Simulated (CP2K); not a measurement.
# C2H5NSi (SMILES C[SiH2]C#N) at MNDO

What is the energy difference between two shapes of C2H5NSi at MNDO? 

Program for the calculation: CP2K 2026.2.

1 further run of the same task is left out (set aside as unsound or not needed).

**1. The structure to begin with**

C2H5NSi has 9 atoms, charge 0, and is taken as a singlet. As SMILES, `C[SiH2]C#N`. The shape is that of a PBE0-D4/def2-TZVP optimisation.

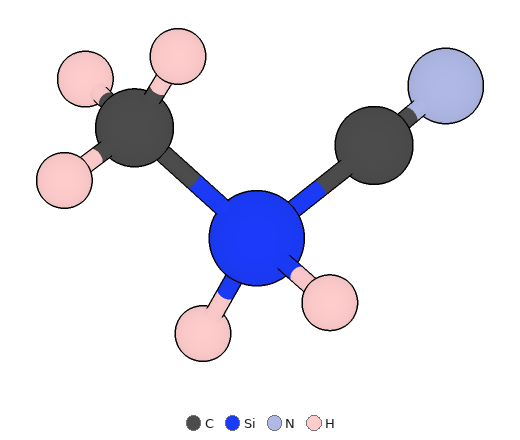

The structure, seen from a chosen angle (carbon dark grey, silicon blue, nitrogen light blue, hydrogen pink).

**2. Energy and forces at MNDO**

mol.inp

```
&GLOBAL
 PROJECT mol
 RUN_TYPE ENERGY_FORCE
 PRINT_LEVEL MEDIUM
&END GLOBAL

&FORCE_EVAL
 METHOD QS
 &DFT
  CHARGE 0
  MULTIPLICITY 1
  # Quickstep
  &QS
   METHOD MNDO
   EPS_DEFAULT 1.0E-10
   &SE
    &COULOMB
     CUTOFF [angstrom] 50
     RC_RANGE [angstrom] 0
    &END COULOMB
    &EXCHANGE
     CUTOFF [angstrom] 50
     RC_RANGE [angstrom] 0
    &END EXCHANGE
   &END SE
  &END QS
  # cluster boundary conditions
  &POISSON
   PERIODIC NONE
   POISSON_SOLVER ANALYTIC
  &END POISSON
  &SCF
   SCF_GUESS ATOMIC
   EPS_SCF 1.0E-07
   MAX_SCF 150
   ADDED_MOS 8
   &DIAGONALIZATION
    ALGORITHM STANDARD
   &END DIAGONALIZATION
   &MIXING
    METHOD DIRECT_P_MIXING
    ALPHA 0.4
   &END MIXING
  &END SCF
  &PRINT
   &MOMENTS
    PERIODIC F
    REFERENCE COM
    MAX_MOMENT 1
   &END MOMENTS
   &MO ON
    ENERGIES T
    OCCUPATION_NUMBERS T
    NDIGITS 6
    &EACH
     QS_SCF 0
    &END EACH
    ADD_LAST NUMERIC
   &END MO
   &HIRSHFELD OFF
   &END HIRSHFELD
  &END PRINT
 &END DFT
 &SUBSYS
  &CELL
   ABC [angstrom] 12.5 11.6 11.5
   PERIODIC NONE
  &END CELL
  &COORD
   C     -0.672000     0.931100    -0.497500
   Si    -0.146800    -0.554600     0.488300
   C      1.638300    -0.910100     0.129800
   N      2.747300    -1.112400    -0.107600
   H     -0.554100     0.746100    -1.566800
   H     -0.072800     1.803400    -0.229800
   H     -1.721900     1.160400    -0.300900
   H     -0.893300    -1.779400     0.117000
   H     -0.236400    -0.330800     1.950300
  &END COORD
  &TOPOLOGY
   &CENTER_COORDINATES
   &END CENTER_COORDINATES
  &END TOPOLOGY
 &END SUBSYS
 # extra output
 &PRINT
  &FORCES ON
  &END FORCES
 &END PRINT
&END FORCE_EVAL
```

The run is started by

```
OMP_NUM_THREADS=1 cp2k.psmp -i mol.inp -o mol.out
```

The log of the run:

```text
CP2K| version string:                                       CP2K version 2026.2
[...]
 GLOBAL| Method name                                                        CP2K
[...]
 GLOBAL| Run type                                                   ENERGY_FORCE
[...]
                             - Atoms:                                          9
[...]
                             - Spherical basis functions:                     21
[...]
 Number of electrons:                                                         22
[...]
     1 P_Mix/Diag. 0.40E+00    0.0     0.86458652       -16.6476253162 -1.66E+01
[...]
    18 DIIS/Diag.  0.21E-07    0.0     0.00000008       -22.8373971175 -4.97E-14
  *** SCF run converged in    18 steps ***
  Core-core repulsion energy [eV]:                           1141.51770852005711
  Core Hamiltonian energy [eV]:                              -941.38282721245071
  Two-electron integral energy [eV]:                        -1643.14412111042247
  Electronic energy [eV]:                                   -1762.95488776766206
  Total energy [eV]:                                         -621.43717924760494
  Atomic reference energy [eV]:                               621.65635754996219
  Heat of formation [kcal/mol]:                                 5.05437212568168
[...]
 SE_DIPOLE| Moment [Debye]          2.72498058      -0.79681767      -0.34589807
 SE_DIPOLE| Derivative [a.u.]       0.00000000       0.00000000       0.00000000
 ENERGY| Total FORCE_EVAL ( QS ) energy [hartree]            -22.837397117452166
 FORCES| Atomic forces [hartree/bohr]
 FORCES|   Atom     x               y               z               |f|
 FORCES|      1  8.98094175E-03 -3.19566471E-02  2.20623483E-02   3.98576444E-02
 FORCES|      2  2.78765372E-02 -1.75896056E-02  3.95413066E-03   3.31983539E-02
 FORCES|      3 -8.10131149E-02  1.75033855E-02  1.51786140E-02   8.42608071E-02
 FORCES|      4  3.22966541E-02 -6.89689440E-03 -6.11755363E-03   3.35866861E-02
 FORCES|      5  4.66129114E-04 -3.84684569E-04 -9.93496367E-03   9.95332918E-03
 FORCES|      6  4.57940413E-03  8.66943937E-03  1.53720566E-03   9.92437013E-03
 FORCES|      7 -8.97578090E-03  3.29885535E-03  6.23567728E-04   9.58310628E-03
 FORCES|      8  1.59945708E-02  3.15370162E-02  8.95929268E-03   3.64784677E-02
 FORCES|      9 -2.05341291E-04 -4.18086465E-03 -3.62626417E-02   3.65034379E-02
 FORCES| Sum     3.46944695E-16  3.74700271E-16 -1.66533454E-16
 FORCES| Total atomic force                                       5.37125968E-16
[...]
```

It took 0.4 s on 1 thread of Arm Neoverse N1, shared host; peak memory 0.14 GiB.

**3. The distorted shape at the same level**

gas.inp

```
&GLOBAL
   PROJECT gas
   RUN_TYPE ENERGY_FORCE
   PRINT_LEVEL MEDIUM
&END GLOBAL

&FORCE_EVAL
   METHOD QS
   &DFT
      &QS
         METHOD MNDO
         EPS_DEFAULT 1.0E-10
         &SE
            &COULOMB
               CUTOFF [angstrom] 50
               RC_RANGE [angstrom] 0
            &END COULOMB
            &EXCHANGE
               CUTOFF [angstrom] 50
               RC_RANGE [angstrom] 0
            &END EXCHANGE
         &END SE
      &END QS
      # cluster boundary conditions
      &POISSON
         PERIODIC NONE
         POISSON_SOLVER ANALYTIC
      &END POISSON
      &SCF
         SCF_GUESS ATOMIC
         EPS_SCF 1.0E-07
         MAX_SCF 150
         ADDED_MOS 8
         &DIAGONALIZATION
            ALGORITHM STANDARD
         &END DIAGONALIZATION
         &MIXING
            METHOD DIRECT_P_MIXING
            ALPHA 0.4
         &END MIXING
      &END SCF
      &PRINT
         &MOMENTS
            PERIODIC F
            REFERENCE COM
            MAX_MOMENT 1
         &END MOMENTS
         &MO ON
            ENERGIES T
            OCCUPATION_NUMBERS T
            NDIGITS 6
            &EACH
               QS_SCF 0
            &END EACH
            ADD_LAST NUMERIC
         &END MO
         &HIRSHFELD OFF
         &END HIRSHFELD
      &END PRINT
   &END DFT
   &SUBSYS
      &CELL
         ABC 12.4 11.6 11.5
         PERIODIC NONE
      &END CELL
      &COORD
         C     -0.675514     0.929291    -0.502125
         Si    -0.177458    -0.538477     0.494691
         C      1.624713    -0.927541     0.157758
         N      2.710396    -1.101490    -0.100557
         H     -0.571777     0.723201    -1.579259
         H     -0.047169     1.806274    -0.223252
         H     -1.733381     1.170834    -0.284911
         H     -0.937516    -1.757164     0.114397
         H     -0.258860    -0.319282     1.954873
      &END COORD
      &TOPOLOGY
         &CENTER_COORDINATES
         &END CENTER_COORDINATES
      &END TOPOLOGY
   &END SUBSYS
   &PRINT
      &FORCES ON
      &END FORCES
   &END PRINT
&END FORCE_EVAL
```

The run is started by

```
OMP_NUM_THREADS=1 cp2k.psmp gas.inp > gas.out
```

The log of the run:

```text
CP2K| version string:                                       CP2K version 2026.2
[...]
 GLOBAL| Method name                                                        CP2K
[...]
 GLOBAL| Run type                                                   ENERGY_FORCE
[...]
                             - Atoms:                                          9
[...]
                             - Spherical basis functions:                     21
[...]
 Number of electrons:                                                         22
[...]
     1 P_Mix/Diag. 0.40E+00    0.0     0.88161401       -16.6297882476 -1.66E+01
[...]
    18 DIIS/Diag.  0.27E-07    0.0     0.00000008       -22.8328028752 -3.55E-14
  *** SCF run converged in    18 steps ***
  Core-core repulsion energy [eV]:                           1143.82295882766630
  Core Hamiltonian energy [eV]:                              -942.00952160596319
  Two-electron integral energy [eV]:                        -1646.25120156186858
  Electronic energy [eV]:                                   -1765.13512238689759
  Total energy [eV]:                                         -621.31216355923107
  Atomic reference energy [eV]:                               621.65635754996219
  Heat of formation [kcal/mol]:                                 7.93730261557741
[...]
 SE_DIPOLE| Moment [Debye]          2.81839629      -0.87851080      -0.35511563
 SE_DIPOLE| Derivative [a.u.]       0.00000000       0.00000000       0.00000000
 ENERGY| Total FORCE_EVAL ( QS ) energy [hartree]            -22.832802875239743
 FORCES| Atomic forces [hartree/bohr]
 FORCES|   Atom     x               y               z               |f|
 FORCES|      1  7.59007426E-03 -1.74921074E-02  2.18830759E-02   2.90250247E-02
 FORCES|      2  3.44142066E-02 -2.70008541E-02  5.96059397E-03   4.41464882E-02
 FORCES|      3 -1.51950229E-01  3.20535473E-02  2.87139843E-02   1.57926549E-01
 FORCES|      4  9.85055723E-02 -1.83972702E-02 -2.10330693E-02   1.02392370E-01
 FORCES|      5 -2.16972155E-04  3.49650210E-03 -1.24112242E-03   3.71658294E-03
 FORCES|      6 -5.79174559E-03 -4.02743667E-03 -5.35826231E-03   8.85864200E-03
 FORCES|      7  1.76284019E-03  2.73529386E-03 -2.97455449E-03   4.40878809E-03
 FORCES|      8  1.68962393E-02  3.20597292E-02  9.72893176E-03   3.75228098E-02
 FORCES|      9 -1.20998649E-03 -3.42740406E-03 -3.56795773E-02   3.58642357E-02
 FORCES| Sum    -9.29811783E-16 -2.32452946E-16  3.40005801E-16
 FORCES| Total atomic force                                       1.01695048E-15
[...]
```

It took 0.4 s on 1 thread of Arm Neoverse N1, shared host; peak memory 0.14 GiB.

**4. Summary of results**

Level: MNDO.

| quantity | value |
| --- | --- |
| first shape: total energy | -22.83740 Eh |
| first shape: dipole moment | 2.86 D |
| first shape: HOMO energy | -11.80 eV |
| first shape: LUMO energy | 1.38 eV |
| first shape: HOMO–LUMO gap | 13.18 eV |
| first shape: heat of formation at this unrelaxed shape | 5.1 kcal/mol |
| first shape: largest force on an atom | 4.333 eV/Å |
| distorted shape: total energy | -22.83280 Eh |
| distorted shape: dipole moment | 2.97 D |
| distorted shape: HOMO energy | -11.84 eV |
| distorted shape: LUMO energy | 1.43 eV |
| distorted shape: HOMO–LUMO gap | 13.27 eV |
| distorted shape: heat of formation at this unrelaxed shape | 7.9 kcal/mol |
| distorted shape: largest force on an atom | 8.121 eV/Å |
| energy change with the atoms displaced | 0.125 eV |

**Reading.** With the atoms displaced the energy rises by 0.13 eV (12.1 kJ/mol). The first shape isn't relaxed at this level, so the change isn't measured from a minimum. The largest force (first shape) is 4.33 eV/Å: the shape isn't a stationary point for this species at this level.
